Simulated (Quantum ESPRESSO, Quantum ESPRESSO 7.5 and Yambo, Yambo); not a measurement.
## Quasiparticle gap of SnS2 (1T monolayer) in Yambo

How does a plane-wave GW calculation on SnS2 (1T monolayer) run from the first input to the gap?

Method: PBE and many-body steps on it, plane waves, in Quantum ESPRESSO 7.5 and Yambo 5.3.0.

### Step 1. The starting structure

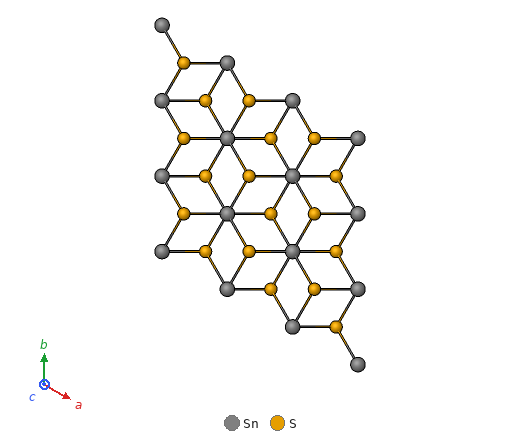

The starting structure, seen from above (tin grey, sulfur orange). 3×3×1 cells are drawn. Some periodic images of atoms are drawn too.

The cell holds 3 atoms: 1 Sn and 2 S. Its edges and angles: a = 3.705 Å, b = 3.705 Å, c = 15.000 Å, α = 90.0°, β = 90.0°, γ = 120.0°. Vacuum lies along c.

The structure was relaxed with PBE. The runs that relaxed it are not among those shown.

### Step 2. Ground state

This step: Quantum ESPRESSO 7.5; DFT, PBE, plane waves, norm-conserving pseudopotentials.

The ground-state density comes first.

Input file pw.in:

```
&control
  calculation = 'scf'
  prefix = 'x'
  outdir = 'o'
  pseudo_dir = 'pseudo'
/
&system
  ibrav = 0
  nat = 3
  ntyp = 2
  ecutwfc = 64.0
  nbnd = 18
  force_symmorphic = .true.
/
&electrons
  conv_thr = 1e-10
  electron_maxstep = 80
  mixing_beta = 0.5
/
ATOMIC_SPECIES
  Sn 118.71 Sn.upf
  S 32.06 S.upf
CELL_PARAMETERS angstrom
  3.7050159767 -0.0000000002 0.0000000000
  -1.8525079882 3.2086379573 0.0000000000
  0.0000000000 0.0000000000 15.0000000000
ATOMIC_POSITIONS crystal
  Sn 0.0000000000 0.0000000000 0.5000000000
  S 0.3333333333 0.6666666667 0.5986845022
  S 0.6666666667 0.3333333333 0.4013154978
K_POINTS automatic
  9 9 1 0 0 0
```

Command:

```console
$ OMP_NUM_THREADS=1 mpirun -n 4 pw.x -nk 4 -in pw.in > pw.out
```

The program printed:

```text
Program PWSCF v.7.5 starts

     This program is part of the open-source Quantum ESPRESSO suite
     for quantum simulation of materials; please cite
         "P. Giannozzi et al., J. Phys.:Condens. Matter 21 395502 (2009);
         "P. Giannozzi et al., J. Phys.:Condens. Matter 29 465901 (2017);
         "P. Giannozzi et al., J. Chem. Phys. 152 154105 (2020);
     in publications or presentations arising from this work. More details at
     Message from routine setup:
     using ibrav=0 with symmetry is DISCOURAGED, use correct ibrav instead

     G-vector sticks info

     bravais-lattice index     =            0
     lattice parameter (alat)  =       7.0015  a.u.
     unit-cell volume          =    1203.3686 (a.u.)^3
     number of atoms/cell      =            3
     number of atomic types    =            2
     number of electrons       =        26.00
     number of Kohn-Sham states=           18
     kinetic-energy cutoff     =      64.0000  Ry
     charge density cutoff     =     256.0000  Ry
     scf convergence threshold =      1.0E-10
     mixing beta               =       0.5000
     number of iterations used =            8  plain     mixing
     Exchange-correlation= PBE
                           (   1   4   3   4   0   0   0)

     celldm(1)=   7.001465  celldm(2)=   0.000000  celldm(3)=   0.000000
     celldm(4)=   0.000000  celldm(5)=   0.000000  celldm(6)=   0.000000

     crystal axes: (cart. coord. in units of alat)
               a(1) = (   1.000000  -0.000000   0.000000 )
               a(2) = (  -0.500000   0.866025   0.000000 )
               a(3) = (   0.000000   0.000000   4.048566 )

     reciprocal axes: (cart. coord. in units 2 pi/alat)
               b(1) = (  1.000000  0.577350 -0.000000 )
               b(2) = (  0.000000  1.154701 -0.000000 )
               b(3) = ( -0.000000 -0.000000  0.247001 )
     Pseudo is Norm-conserving + core correction, Zval = 14.0
     Generated using ONCVPSP code by D. R. Hamann
     Using radial grid of 1628 points,  6 beta functions with:
     Pseudo is Norm-conserving + core correction, Zval =  6.0
     Generated using ONCVPSP code by D. R. Hamann
     Using radial grid of 1146 points,  6 beta functions with:
     Sn               14.00   118.71000     Sn( 1.00)
     S                 6.00    32.06000     S ( 1.00)

     12 Sym. Ops., with inversion, found

   Cartesian axes

     site n.     atom                  positions (alat units)
         1        Sn     tau(   1) = (   0.0000000   0.0000000   2.0242828  )
         2        S      tau(   2) = (  -0.0000000   0.5773503   2.4238134  )
         3        S      tau(   3) = (   0.5000000   0.2886751   1.6247521  )

     number of k points=    12
                       cart. coord. in units 2pi/alat
        k(    1) = (   0.0000000   0.0000000   0.0000000), wk =   0.0246914
        k(    2) = (   0.0000000   0.1283001   0.0000000), wk =   0.1481481
        k(    3) = (   0.0000000   0.2566001   0.0000000), wk =   0.1481481
        k(    4) = (   0.0000000   0.3849002   0.0000000), wk =   0.1481481
        k(    5) = (   0.0000000   0.5132002   0.0000000), wk =   0.1481481
        k(    6) = (   0.1111111   0.1924501   0.0000000), wk =   0.1481481
        k(    7) = (   0.1111111   0.3207501   0.0000000), wk =   0.2962963
        k(    8) = (   0.1111111   0.4490502   0.0000000), wk =   0.2962963
        k(    9) = (   0.1111111   0.5773503   0.0000000), wk =   0.1481481
        k(   10) = (   0.2222222   0.3849002   0.0000000), wk =   0.1481481
        k(   11) = (   0.2222222   0.5132002   0.0000000), wk =   0.2962963
        k(   12) = (   0.3333333   0.5773503   0.0000000), wk =   0.0493827

     Dense  grid:    83179 G-vectors     FFT dimensions: (  36,  36, 150)

     Initial potential from superposition of free atoms

     starting charge      25.9984, renormalised to      26.0000
     Starting wfcs are   17 randomized atomic wfcs +    1 random wfcs

     per-process dynamical memory:    62.6 Mb

     Self-consistent Calculation

     iteration #  1     ecut=    64.00 Ry     beta= 0.50

     Threshold (ethr) on eigenvalues was too large:
     Diagonalizing with lowered threshold

     total energy              =    -201.80780259 Ry
     estimated scf accuracy    <       0.13602819 Ry

     iteration #  2     ecut=    64.00 Ry     beta= 0.50

     total energy              =    -201.83576925 Ry
     estimated scf accuracy    <       0.02950080 Ry

     iteration #  3     ecut=    64.00 Ry     beta= 0.50

     total energy              =    -201.84225337 Ry
     estimated scf accuracy    <       0.00320809 Ry

     iteration #  4     ecut=    64.00 Ry     beta= 0.50

     total energy              =    -201.84257917 Ry
     estimated scf accuracy    <       0.00038451 Ry

     iteration #  5     ecut=    64.00 Ry     beta= 0.50

     total energy              =    -201.84260326 Ry
     estimated scf accuracy    <       0.00002172 Ry

     iteration #  6     ecut=    64.00 Ry     beta= 0.50

     total energy              =    -201.84260998 Ry
     estimated scf accuracy    <       0.00000220 Ry

     iteration #  7     ecut=    64.00 Ry     beta= 0.50

     total energy              =    -201.84261035 Ry
     estimated scf accuracy    <       0.00000014 Ry

     iteration #  8     ecut=    64.00 Ry     beta= 0.50

     total energy              =    -201.84261040 Ry
     estimated scf accuracy    <       0.00000002 Ry

     iteration #  9     ecut=    64.00 Ry     beta= 0.50

     total energy              =    -201.84261040 Ry
     estimated scf accuracy    <          8.0E-09 Ry

     iteration # 10     ecut=    64.00 Ry     beta= 0.50

     total energy              =    -201.84261040 Ry
     estimated scf accuracy    <          4.3E-10 Ry

     iteration # 11     ecut=    64.00 Ry     beta= 0.50

     total energy              =    -201.84261040 Ry
     estimated scf accuracy    <          1.0E-10 Ry

     iteration # 12     ecut=    64.00 Ry     beta= 0.50

     End of self-consistent calculation

          k = 0.0000 0.0000 0.0000 ( 10387 PWs)   bands (ev):

   -22.5243 -22.5243 -22.4890 -22.4667 -22.4667 -14.9946 -13.3083  -6.5755
    -2.4915  -2.2234  -2.2234  -1.8697  -1.8697   0.5237   2.0343   3.6264
     3.6264   4.5820

          k = 0.0000 0.1283 0.0000 ( 10371 PWs)   bands (ev):

   -22.5301 -22.5174 -22.4844 -22.4713 -22.4667 -14.8650 -13.2176  -6.6229
    -3.1125  -2.5800  -2.4346  -2.3399  -1.7718   0.9565   2.6184   3.5027
     3.9067   4.8619

          k = 0.0000 0.2566 0.0000 ( 10381 PWs)   bands (ev):

   -22.5476 -22.5029 -22.4838 -22.4688 -22.4644 -14.4904 -12.9859  -6.9156
    -4.4016  -3.1999  -3.1456  -2.3098  -1.7969   0.9011   3.0404   4.2975
     4.4592   5.1522

          k = 0.0000 0.3849 0.0000 ( 10378 PWs)   bands (ev):

     [... further k-points ...]

     highest occupied, lowest unoccupied level (ev):    -1.7718   -0.1522

!    total energy              =    -201.84261040 Ry
     estimated scf accuracy    <          1.5E-11 Ry

     The total energy is the sum of the following terms:
     one-electron contribution =    -565.27202752 Ry
     hartree contribution      =     289.26418190 Ry
     xc contribution           =     -56.81361178 Ry
     ewald contribution        =     130.97884699 Ry

     convergence has been achieved in  12 iterations

     XML data file, charge density, pseudopotentials, collected wavefunctions

=------------------------------------------------------------------------------=
   JOB DONE.
=------------------------------------------------------------------------------=
```

Wall time 13 s (4 MPI ranks of Arm Neoverse V1, shared host); peak memory 0.43 GiB.

This step gave:

- total energy: -2746.2086 eV
- gap: 1.620 eV
- k of the valence top: 0, 0.1111, 0
- k of the conduction bottom: 0, 0.4444, 0
- least direct gap: 1.838 eV

The gap is indirect, with the least direct gap 0.22 eV higher.

### Step 3. Bands along the symmetry lines

Levels along a band path, at the cheap level, show where the edges lie and whether the meshes to come will hold them.

Input file pw.in:

```
&control
  calculation = 'bands'
  prefix = 'x'
  outdir = 'o'
  pseudo_dir = 'pseudo'
/
&system
  ibrav = 0
  nat = 3
  ntyp = 2
  ecutwfc = 64.0
  nbnd = 19
  force_symmorphic = .true.
/
&electrons
  conv_thr = 1e-9
  electron_maxstep = 80
  diago_full_acc = .true.
  diago_thr_init = 5e-6
/
ATOMIC_SPECIES
  Sn 118.71 Sn.upf
  S 32.06 S.upf
CELL_PARAMETERS angstrom
  3.7050159767 -0.0000000002 0.0000000000
  -1.8525079882 3.2086379573 0.0000000000
  0.0000000000 0.0000000000 15.0000000000
ATOMIC_POSITIONS crystal
  Sn 0.0000000000 0.0000000000 0.5000000000
  S 0.3333333333 0.6666666667 0.5986845022
  S 0.6666666667 0.3333333333 0.4013154978
K_POINTS crystal
  25
  0.00000000 0.00000000 0.00000000 1
  0.06250000 0.00000000 0.00000000 1
  0.12500000 0.00000000 0.00000000 1
  0.18750000 0.00000000 0.00000000 1
  0.25000000 0.00000000 0.00000000 1
  0.31250000 0.00000000 0.00000000 1
  0.37500000 0.00000000 0.00000000 1
  0.43750000 0.00000000 0.00000000 1
  0.50000000 0.00000000 0.00000000 1
  0.47916667 0.04166667 0.00000000 1
  0.45833333 0.08333333 0.00000000 1
  0.43750000 0.12500000 0.00000000 1
  0.41666666 0.16666666 0.00000000 1
  0.39583333 0.20833333 0.00000000 1
  0.37500000 0.25000000 0.00000000 1
  0.35416666 0.29166666 0.00000000 1
  0.33333333 0.33333333 0.00000000 1
  0.29166666 0.29166666 0.00000000 1
  0.25000000 0.25000000 0.00000000 1
  0.20833333 0.20833333 0.00000000 1
  0.16666666 0.16666666 0.00000000 1
  0.12500000 0.12500000 0.00000000 1
  0.08333333 0.08333333 0.00000000 1
  0.04166667 0.04166667 0.00000000 1
  0.00000000 0.00000000 0.00000000 1
```

The program printed:

```text
[banner, memory and clock lines left out]
Program PWSCF v.7.5 starts

     Atomic positions and unit cell read from directory:
     o/x.save/

     Message from routine setup:
     using ibrav=0 with symmetry is DISCOURAGED, use correct ibrav instead

     G-vector sticks info

     bravais-lattice index     =            0
     lattice parameter (alat)  =       7.0015  a.u.
     unit-cell volume          =    1203.3686 (a.u.)^3
     number of atoms/cell      =            3
     number of atomic types    =            2
     number of electrons       =        26.00
     number of Kohn-Sham states=           19
     kinetic-energy cutoff     =      64.0000  Ry
     charge density cutoff     =     256.0000  Ry
     Exchange-correlation= PBE
                           (   1   4   3   4   0   0   0)

     celldm(1)=   7.001465  celldm(2)=   0.000000  celldm(3)=   0.000000
     celldm(4)=   0.000000  celldm(5)=   0.000000  celldm(6)=   0.000000

     crystal axes: (cart. coord. in units of alat)
               a(1) = (   1.000000  -0.000000   0.000000 )
               a(2) = (  -0.500000   0.866025   0.000000 )
               a(3) = (   0.000000   0.000000   4.048566 )

     reciprocal axes: (cart. coord. in units 2 pi/alat)
               b(1) = (  1.000000  0.577350 -0.000000 )
               b(2) = (  0.000000  1.154701 -0.000000 )
               b(3) = ( -0.000000 -0.000000  0.247001 )
     Pseudo is Norm-conserving + core correction, Zval = 14.0
     Generated using ONCVPSP code by D. R. Hamann
     Using radial grid of 1628 points,  6 beta functions with:
     Pseudo is Norm-conserving + core correction, Zval =  6.0
     Generated using ONCVPSP code by D. R. Hamann
     Using radial grid of 1146 points,  6 beta functions with:
     Sn               14.00   118.71000     Sn( 1.00)
     S                 6.00    32.06000     S ( 1.00)

     12 Sym. Ops., with inversion, found

   Cartesian axes

     site n.     atom                  positions (alat units)
         1        Sn     tau(   1) = (   0.0000000   0.0000000   2.0242828  )
         2        S      tau(   2) = (  -0.0000000   0.5773503   2.4238134  )
         3        S      tau(   3) = (   0.5000000   0.2886751   1.6247521  )

     number of k points=    25
                       cart. coord. in units 2pi/alat
        k(    1) = (   0.0000000   0.0000000   0.0000000), wk =   0.0800000
        k(    2) = (   0.0625000   0.0360844   0.0000000), wk =   0.0800000
        k(    3) = (   0.1250000   0.0721688   0.0000000), wk =   0.0800000
[...]
[... 13 further rows ...]
        k(   24) = (   0.0416667   0.0721688   0.0000000), wk =   0.0800000
        k(   25) = (   0.0000000   0.0000000   0.0000000), wk =   0.0800000

     Dense  grid:    83179 G-vectors     FFT dimensions: (  36,  36, 150)

     The potential is recalculated from file :
     o/x.save/charge-density

     Starting wfcs are   17 randomized atomic wfcs +    2 random wfcs

     Band Structure Calculation

     End of band structure calculation

          k = 0.0000 0.0000 0.0000 ( 10387 PWs)   bands (ev):

   -22.5243 -22.5243 -22.4891 -22.4668 -22.4668 -14.9947 -13.3083  -6.5755
    -2.4915  -2.2234  -2.2234  -1.8697  -1.8697   0.5237   2.0343   3.6264
     3.6264   4.5820   4.9078

          k = 0.0625 0.0361 0.0000 ( 10353 PWs)   bands (ev):

   -22.5261 -22.5220 -22.4876 -22.4682 -22.4667 -14.9534 -13.2789  -6.5877
[...]
3.7211   4.6865   4.9368

          k = 0.1250 0.0722 0.0000 ( 10371 PWs)   bands (ev):

[...]
3.9722   4.9139   5.0399

[...]
k = 0.0417 0.0722 0.0000 ( 10353 PWs)   bands (ev):

[...]
3.7578   4.7177   4.9465

          k = 0.0000 0.0000 0.0000 ( 10387 PWs)   bands (ev):

   -22.5243 -22.5243 -22.4891 -22.4668 -22.4668 -14.9947 -13.3083  -6.5755
    -2.4915  -2.2234  -2.2234  -1.8697  -1.8697   0.5237   2.0343   3.6264
     3.6264   4.5820   4.9078

     XML data file, pseudopotentials, collected wavefunctions
```

Run time: 9.5 s. Hardware: 4 MPI ranks; peak memory 0.35 GiB; 38 s of CPU time.

Numbers from this step:

```yaml
gap: 1.556 eV
k_of_the_valence_top: 0.125, 0, 0
k_of_the_conduction_bottom: 0.5, 0, 0
least_direct_gap: 1.792 eV
```

The gap is 1.556 eV, −0.064 eV from the run before at this level.

Electronic bands along the path, in eV, zero at the top of the highest filled band:

```csv
point,band 10,band 11,band 12,band 13,band 14,band 15,band 16,band 17
Γ,-0.46,-0.46,-0.10,-0.10,2.29,3.80,5.39,5.39
M,-2.16,-1.90,-0.43,-0.24,1.56,4.80,6.41,6.43
K,-3.41,-2.99,-0.56,-0.56,2.63,6.18,6.18,7.44
Γ,-0.46,-0.46,-0.10,-0.10,2.29,3.80,5.39,5.39
```

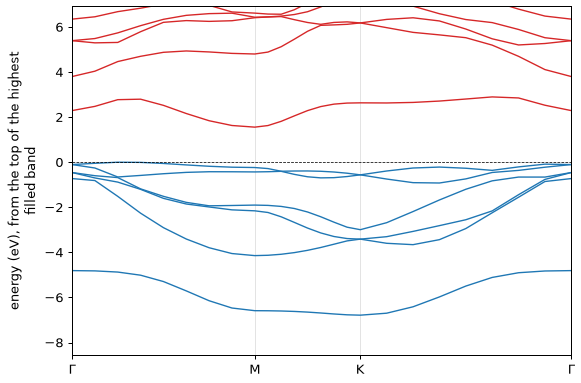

Electronic bands along the path; lines of filled and empty bands in two colours.

### Step 4. Empty states on the mesh, 6×6×1 mesh, 250 bands

The sums over transitions need many empty states on a uniform mesh; this step solves for them.

Input file pw.in:

```
&control
  calculation = 'nscf'
  prefix = 'x'
  outdir = 'o'
  pseudo_dir = 'pseudo'
/
&system
  ibrav = 0
  nat = 3
  ntyp = 2
  ecutwfc = 64.0
  nbnd = 250
  force_symmorphic = .true.
/
&electrons
  conv_thr = 1e-9
  electron_maxstep = 80
  diago_full_acc = .true.
  diago_thr_init = 5e-6
/
ATOMIC_SPECIES
  Sn 118.71 Sn.upf
  S 32.06 S.upf
CELL_PARAMETERS angstrom
  3.7050159767 -0.0000000002 0.0000000000
  -1.8525079882 3.2086379573 0.0000000000
  0.0000000000 0.0000000000 15.0000000000
ATOMIC_POSITIONS crystal
  Sn 0.0000000000 0.0000000000 0.5000000000
  S 0.3333333333 0.6666666667 0.5986845022
  S 0.6666666667 0.3333333333 0.4013154978
K_POINTS automatic
  6 6 1 0 0 0
```

The program printed:

```text
[banner, memory and clock lines left out]
Program PWSCF v.7.5 starts

     Atomic positions and unit cell read from directory:
     o/x.save/

     Message from routine setup:
     using ibrav=0 with symmetry is DISCOURAGED, use correct ibrav instead

     G-vector sticks info

     bravais-lattice index     =            0
     lattice parameter (alat)  =       7.0015  a.u.
     unit-cell volume          =    1203.3686 (a.u.)^3
     number of atoms/cell      =            3
     number of atomic types    =            2
     number of electrons       =        26.00
     number of Kohn-Sham states=          250
     kinetic-energy cutoff     =      64.0000  Ry
     charge density cutoff     =     256.0000  Ry
     Exchange-correlation= PBE
                           (   1   4   3   4   0   0   0)

     celldm(1)=   7.001465  celldm(2)=   0.000000  celldm(3)=   0.000000
     celldm(4)=   0.000000  celldm(5)=   0.000000  celldm(6)=   0.000000

     crystal axes: (cart. coord. in units of alat)
               a(1) = (   1.000000  -0.000000   0.000000 )
               a(2) = (  -0.500000   0.866025   0.000000 )
               a(3) = (   0.000000   0.000000   4.048566 )

     reciprocal axes: (cart. coord. in units 2 pi/alat)
               b(1) = (  1.000000  0.577350 -0.000000 )
               b(2) = (  0.000000  1.154701 -0.000000 )
               b(3) = ( -0.000000 -0.000000  0.247001 )
     Pseudo is Norm-conserving + core correction, Zval = 14.0
     Generated using ONCVPSP code by D. R. Hamann
     Using radial grid of 1628 points,  6 beta functions with:
     Pseudo is Norm-conserving + core correction, Zval =  6.0
     Generated using ONCVPSP code by D. R. Hamann
     Using radial grid of 1146 points,  6 beta functions with:
     Sn               14.00   118.71000     Sn( 1.00)
     S                 6.00    32.06000     S ( 1.00)

     12 Sym. Ops., with inversion, found

   Cartesian axes

     site n.     atom                  positions (alat units)
         1        Sn     tau(   1) = (   0.0000000   0.0000000   2.0242828  )
         2        S      tau(   2) = (  -0.0000000   0.5773503   2.4238134  )
         3        S      tau(   3) = (   0.5000000   0.2886751   1.6247521  )

     number of k points=     7
                       cart. coord. in units 2pi/alat
        k(    1) = (   0.0000000   0.0000000   0.0000000), wk =   0.0555556
        k(    2) = (   0.0000000   0.1924501   0.0000000), wk =   0.3333333
        k(    3) = (   0.0000000   0.3849002   0.0000000), wk =   0.3333333
        k(    4) = (  -0.0000000  -0.5773503   0.0000000), wk =   0.1666667
        k(    5) = (   0.1666667   0.2886751   0.0000000), wk =   0.3333333
        k(    6) = (   0.1666667   0.4811252   0.0000000), wk =   0.6666667
        k(    7) = (   0.3333333   0.5773503   0.0000000), wk =   0.1111111

     Dense  grid:    83179 G-vectors     FFT dimensions: (  36,  36, 150)

     The potential is recalculated from file :
     o/x.save/charge-density

     Starting wfcs are   17 randomized atomic wfcs +  233 random wfcs

     Band Structure Calculation

     End of band structure calculation

          k = 0.0000 0.0000 0.0000 ( 10387 PWs)   bands (ev):

   -22.5243 -22.5243 -22.4891 -22.4668 -22.4668 -14.9947 -13.3083  -6.5755
    -2.4915  -2.2234  -2.2234  -1.8697  -1.8697   0.5237   2.0343   3.6264
     3.6264   4.5820   4.9078   6.3607   7.6146   7.6146   7.7836   8.2246
[...]
[... 20 further rows ...]
[...]
66.5087  66.5087

          k = 0.0000 0.1925 0.0000 ( 10387 PWs)   bands (ev):

[...]
[... 20 further rows ...]
[...]
67.4015  67.6519

          k = 0.0000 0.3849 0.0000 ( 10378 PWs)   bands (ev):

[...]
27.5460  27.9629  28.1590  28.3579  28.3653  28.7769  29.3657  29.4484
     [... 20 further rows ...]
    66.5125  66.6839  67.0002  67.1719  67.4088  67.5232  67.5942  68.0625
    68.1358  68.1504

          k =-0.0000-0.5774 0.0000 ( 10420 PWs)   bands (ev):

     [... further k-points ...]

     highest occupied, lowest unoccupied level (ev):    -1.7653   -0.2100

     XML data file, pseudopotentials, collected wavefunctions
```

Wall time 69 s (4 MPI ranks); peak memory 1.1 GiB.

Numbers from this step:

```
gap                                                           : 1.555 eV
k of the valence top                                          : 0, 0.1667, 0
k of the conduction bottom                                    : 0, -0.5, 0
least direct gap                                              : 1.792 eV
k points computed                                             : 7
lowest point of the top converged band, above the valence top : 68.2740 eV
```

On this mesh the gap is 1.555 eV.

(Part 1 of 2 ends here.)

[Paths, hosts, dates, memory and timing lines, banners, echoed tables and standing remarks are left out of the program output.]

[Logs are printed without paths, hosts, clocks, repeated set-up lines and the standing remarks that a program may print on its own settings, such as how far it seeks lower states.]

[Runs of the session that timed out or met a known fault of the program may be left out.]

[Hosts, paths, dates, database ids (printed as entryN), source tags and the programs' standing remarks are cut or masked in the printed files.]
